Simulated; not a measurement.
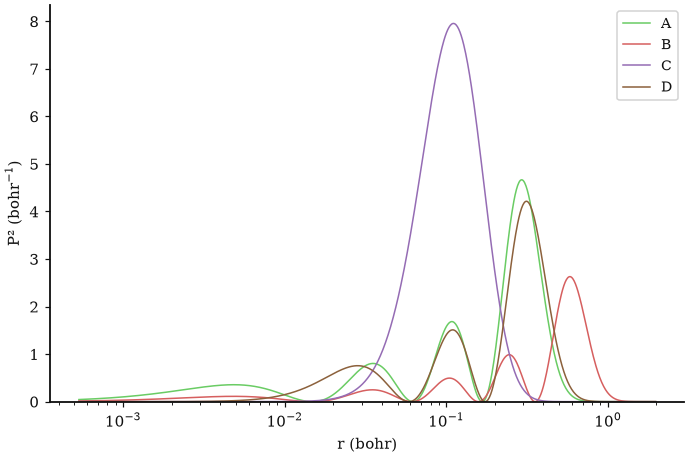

System: Pu³¹⁺ (Z = 94, 63 electrons), configuration [Kr] 4d10 4f14 5s2 5p1. All numbers are computed, not measured: scalar-relativistic Kohn-Sham, r2SCAN, spin-unpolarised, spherical densities, finite nucleus (the in-house radial solver).

```
Z 94
configuration [Kr] 4d10 4f14 5s2 5p1
relativity scalar-relativistic
functional r2scan,r2scan
spin unpolarised
nucleus finite rms 5.8948 fm
c 137.035999084
```

The plot shows the radial probability densities P² of 4s, 3d, 4p and 5s.

Question: Which curve belongs to which orbital?

Answer: A is 4s; B is 5s; C is 3d; D is 4p. 3d: outer maximum at 0.111 bohr, ⟨r⟩ = 0.134 bohr, 0 nodes, eigenvalue −4713 eV; 4s: outer maximum at 0.293 bohr, ⟨r⟩ = 0.307 bohr, 3 nodes, eigenvalue −2388 eV; 4p: outer maximum at 0.314 bohr, ⟨r⟩ = 0.330 bohr, 2 nodes, eigenvalue −2017 eV; 5s: outer maximum at 0.582 bohr, ⟨r⟩ = 0.590 bohr, 4 nodes, eigenvalue −1123 eV.

Cost: the run behind this took 0.13 s on one thread (processor not recorded).
